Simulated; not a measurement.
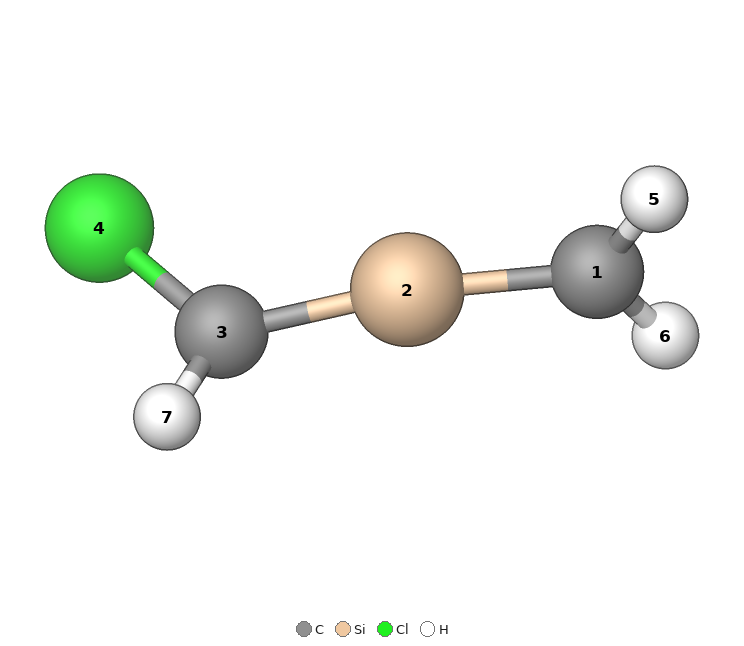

Atoms carry their numbers in the input. The geometry was computed by an optimisation with PBE0-D4/def2-TZVP. No frequency run is at hand to confirm it as a minimum.

Give the bond lengths.

```csv
bond,length (Å)
C1–Si2,1.688
C1–H5,1.082
C1–H6,1.083
Si2–C3,1.702
C3–Cl4,1.724
C3–H7,1.083
```

Time and hardware: the PBE0-D4/def2-TZVP run behind this (7 atoms in its input) took 69 s of wall time on 2 threads of AMD EPYC 7B13. The host was shared, and the program was a development build.
